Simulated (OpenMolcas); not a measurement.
# Run report: BH$_{2}$Cl, single-point calculation (part 1 of 2)

The run: single-point calculation of BH$_{2}$Cl, multiplicity 3. Method and program: NEVPT2/def2-TZVP (OpenMolcas 26.06).

The geometry is that of the parent species in another charge or spin state. The geometry comes from this level: PBE0-D4/def2-TZVP.

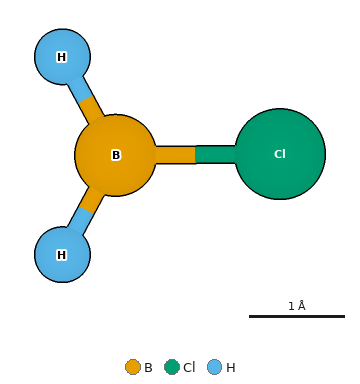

**Figure 1.** The structure (ball-and-stick view, seen on its broad side). Bond lengths as drawn: B–Cl 1.73 Å and B–H 1.19 Å.

### Results in brief

```csv
quantity,value
outcome,converged
total energy,−485.483091 hartree
basis functions,80
hardware,"1 thread of Arm Neoverse V1, 112 GiB of memory available, shared host"
wall time,19 s
peak memory,0.45 GiB
```

### Input file
```
&gateway
  baslib
  $CurrDir
  basisset
  B.def2-TZVP....
  B1 -0.116700 0.021700 -0.075300 angstrom
  End of Basis
  basisset
  Cl.def2-TZVP....
  Cl2 1.365000 -0.395300 0.721200 angstrom
  End of Basis
  basisset
  H.def2-TZVP....
  H3 -1.106200 -0.559500 0.240400 angstrom
  H4 -0.086600 0.872800 -0.906600 angstrom
  End of Basis

&seward

&rasscf
  fileorb
  $CurrDir/step2.RasOrb
  spin
  3
  nactel
  12 0 0
  inactive
  6
  ras2
  10
  orblisting
  NoCore
  orbappear
  Compact

&caspt2
  pc-nevpt2
  frozen
  6
```

Run as:
```bash
export MOLCAS_MEM=1860
pymolcas step6.inp > step6.log
```

### The program's output
```
--- Start Module: gateway ---

                                              &GATEWAY

                       available to each process: 1.9 GB of memory, 1 thread

 Basis Set     1 Label: B.DEF2-TZVP....
 Basis set is read from library:.
 basistype.tbl is not found

 Basis Set     2 Label: CL.DEF2-TZVP....
 Basis set is read from library:.
 basistype.tbl is not found

 Basis Set     3 Label: H.DEF2-TZVP....
 Basis set is read from library:.
 basistype.tbl is not found

++    Symmetry information:
      ---------------------

                    Character Table for C1

                             E
                    a        1  x, y, xy, Rz, z, xz, Ry, yz, Rx, I
--

++    Basis set information:
      ----------------------

      Basis set label: B.DEF2-TZVP.........

      Electronic valence basis set:
      ------------------
      Associated Effective Charge   5.000000 au
      Associated Actual Charge      5.000000 au
      Nuclear Model: Point charge

      Shell  nPrim  nBasis  Cartesian Spherical Contaminant
         s      11       5        X
         p       6       3        X
         d       2       2                 X
         f       1       1                 X

      Basis set label: CL.DEF2-TZVP.........

      Electronic valence basis set:
      ------------------
      Associated Effective Charge  17.000000 au
      Associated Actual Charge     17.000000 au
      Nuclear Model: Point charge

      Shell  nPrim  nBasis  Cartesian Spherical Contaminant
         s      14       5        X
         p       9       5        X
         d       3       2                 X
         f       1       1                 X

      Basis set label: H.DEF2-TZVP.........

      Electronic valence basis set:
      ------------------
      Associated Effective Charge   1.000000 au
      Associated Actual Charge      1.000000 au
      Nuclear Model: Point charge

      Shell  nPrim  nBasis  Cartesian Spherical Contaminant
         s       5       3        X
         p       1       1        X
--

++    Molecular structure info:
      -------------------------

                    ************************************************
                    **** Cartesian Coordinates / bohr, angstrom ****
                    ************************************************

     Center  Label                x              y              z                     x              y              z
        1      B1              -0.220531       0.041007      -0.142296             -0.116700       0.021700      -0.075300
        2      CL2              2.579476      -0.747009       1.362870              1.365000      -0.395300       0.721200
        3      H3              -2.090415      -1.057302       0.454290             -1.106200      -0.559500       0.240400
        4      H4              -0.163650       1.649353      -1.713226             -0.086600       0.872800      -0.906600

                    ***************************************
                    *    InterNuclear Distances / bohr    *
                    ***************************************

               1 B1            2 CL2           3 H3            4 H4
    1 B1       0.000000
    2 CL2      3.275139        0.000000
    3 H3       2.249147        4.767566        0.000000
    4 H4       2.248962        4.767563        3.966929        0.000000

                    *******************************************
                    *    InterNuclear Distances / angstrom    *
                    *******************************************

               1 B1            2 CL2           3 H3            4 H4
    1 B1       0.000000
    2 CL2      1.733129        0.000000
    3 H3       1.190198        2.522887        0.000000
    4 H4       1.190100        2.522886        2.099209        0.000000

                    **************************************
                    *    Valence Bond Angles / degree    *
                    **************************************
                          Atom centers                 Phi
                      3 H3       1 B1       4 H4       123.75
--

            Nuclear Potential Energy             37.78301597 au

--- Stop Module: gateway /rc=_RC_ALL_IS_WELL_ ---

--- Start Module: seward ---

                                              &SEWARD

                       available to each process: 1.9 GB of memory, 1 thread

               SEWARD will generate:
                  Multipole Moment integrals up to order  2
                  Kinetic Energy integrals
                  Nuclear Attraction integrals (point charge)
                  One-Electron Hamiltonian integrals
                  Velocity integrals
                  Orbital angular momentum around (  1.7815  -0.5224   0.9339 )
                  Velocity quadrupole around (  1.7815  -0.5224   0.9339 )
                  Two-Electron Repulsion integrals

                   Integrals are discarded if absolute value <: 1.00E-14
                   Integral cutoff threshold is set to       <: 1.00E-16

            Nuclear Potential Energy             37.78301597 au

      Basis set specifications :
      Symmetry species         a
      Basis functions           80

--- Stop Module: seward /rc=_RC_ALL_IS_WELL_ ---
--- Module seward spent 1 second ---

--- Start Module: rasscf ---

                                              &RASSCF

                       available to each process: 1.9 GB of memory, 1 thread

      Header of the ONEINT file:
      --------------------------

      OrdInt status: non-squared

      Cartesian coordinates in angstrom:
      -----------------------------------------------------
      No.  Label        X            Y            Z
      -----------------------------------------------------
       1   B1        -0.11670000   0.02170000  -0.07530000
       2   CL2        1.36500000  -0.39530000   0.72120000
       3   H3        -1.10620000  -0.55950000   0.24040000
       4   H4        -0.08660000   0.87280000  -0.90660000
      -----------------------------------------------------
      Nuclear repulsion energy =   37.78301597

++    Wave function specifications:
      -----------------------------

      Number of closed shell electrons          12
      Number of electrons in active shells      12
      Max number of holes in RAS1 space          0
      Max nr of electrons in RAS3 space          0
      Number of inactive orbitals                6
      Number of active orbitals                 10
      Number of secondary orbitals              64
      Spin quantum number                      1.0
      State symmetry                             1
--

++    Orbital specifications:
      -----------------------

      Symmetry species                           1
                                                 a
      Frozen orbitals                            0
      Inactive orbitals                          6
      Active orbitals                           10
      RAS1 orbitals                              0
      RAS2 orbitals                             10
      RAS3 orbitals                              0
      Secondary orbitals                        64
      Deleted orbitals                           0
      Number of basis functions                 80
--

++    CI expansion specifications:
      ----------------------------

      Number of CSFs                         20790
      Number of determinants                 30240
      Number of root(s) required                 1
      Root chosen for geometry opt.              1
      CI root used                               1

      highest root included in the CI            1
      max. size of the explicit Hamiltonian    200
--

++    Optimization specifications:
      ----------------------------

      RASSCF algorithm: Conventional
      Maximum number of macro iterations       200
      Maximum number of SX iterations          100
      Threshold for RASSCF energy            1.000E-08
      Threshold for max MO rotation          1.000E-01
      Threshold for max BLB element          1.000E-04
      Level shift parameter                  5.000E-01
      Make Quasi-Newton update
--

      The MO-coefficients are taken from the file:
      step2.RasOrb
      Title: RASSCF average (pseudo-natural) orbitals

      Total molecular charge    0.00

      ************************************************************************************************************************
      *                                            Wave function control section                                             *
      ************************************************************************************************************************

                                         RASSCF iterations: Energy and convergence statistics
                                         ----------------------------------------------------

          iter iter root      energy       change     param      element    value   shift minimum  type update hh:mm:ss
 Nr of preliminary CI iterations:   4
        1   1    4    1  -485.25639280    0.00E+00   4.60E-04   10  65 1 -1.32E-04*  0.30   0.00    SX    NO    0:00:00
        2   1    4    1  -485.25639297   -1.70E-07*  2.11E-04   10  30 1 -3.32E-05   0.30   0.00    SX    NO    0:00:00
        3   1    4    1  -485.25639299   -1.95E-08* -9.71E-05   10  30 1 -1.37E-05   0.30   0.00    SX    NO    0:00:00
        4   6    4    1  -485.25640015   -7.16E-06*  2.73E-04    2  14 1 -1.14E-04*  0.30   0.00    SX    NO    0:00:00
        5   3    4    1  -485.25640025   -1.02E-07*  1.63E-04    2  78 1  5.46E-05   0.30   1.60    LS   YES    0:00:00
        6   3    4    1  -485.25640027   -1.66E-08*  1.29E-04    2  78 1  4.74E-05   0.30   1.00    QN   YES    0:00:00
        7   1    3    1  -485.25640027   -7.20E-09  -7.44E-05    2  14 1  8.53E-06   0.30   1.45    QN   YES    0:00:00
      Convergence after  7 iterations
        8   3    3    1  -485.25640028   -2.57E-09  -7.44E-05    2  78 1 -4.55E-06   0.30   1.45    QN   YES    0:00:00

      ************************************************************************************************************************
                                                      Wave function printout:
                       occupation of active orbitals, and spin coupling of open shells (u,d: Spin up or down)
      ************************************************************************************************************************

      Note: transformation to natural orbitals
      has been made, which may change the order of the CSFs.

      printout of CI-coefficients larger than  0.05 for root  1
      energy=    -485.256400
      conf/sym  1111111111     Coeff  Weight
             1  22222uu000   0.97037 0.94162
            36  2222udu00u   0.07080 0.00501
           165  2u222udu00  -0.05303 0.00281
           306  222ud2uu00   0.06873 0.00472
           954  222uu2u0d0  -0.05121 0.00262
          1036  22u2u22000  -0.05530 0.00306

      Natural orbitals and occupation numbers for root  1
      sym 1:   1.997280   1.977987   1.993912   1.966381   1.966611   1.017117   1.005474   0.030423   0.022976   0.021837

      ************************************************************************************************************************
      *                                                    Final results                                                     *
      ************************************************************************************************************************

++    Final optimization conditions:
      ------------------------------

      Average CI energy                            -485.25640028
      RASSCF energy for state  1                   -485.25640028
      Super-CI energy                                -0.00000000
      RASSCF energy change                            0.00000000
      Max change in MO coefficients               1.118E-04
      Max non-diagonal density matrix element    -7.438E-05
      Maximum BLB matrix element                 -4.549E-06
      (orbital pair   2,  78 in symmetry   1)
      Norm of electronic gradient            1.676E-05
--

      Final state energy(ies):
      ------------------------

::    RASSCF root number  1 Total energy:   -485.25640028

++    Molecular orbitals:
      -------------------

      Pseudonatural active orbitals and approximate occupation numbers

      MOLECULAR ORBITALS FOR SYMMETRY SPECIES 1: a
```
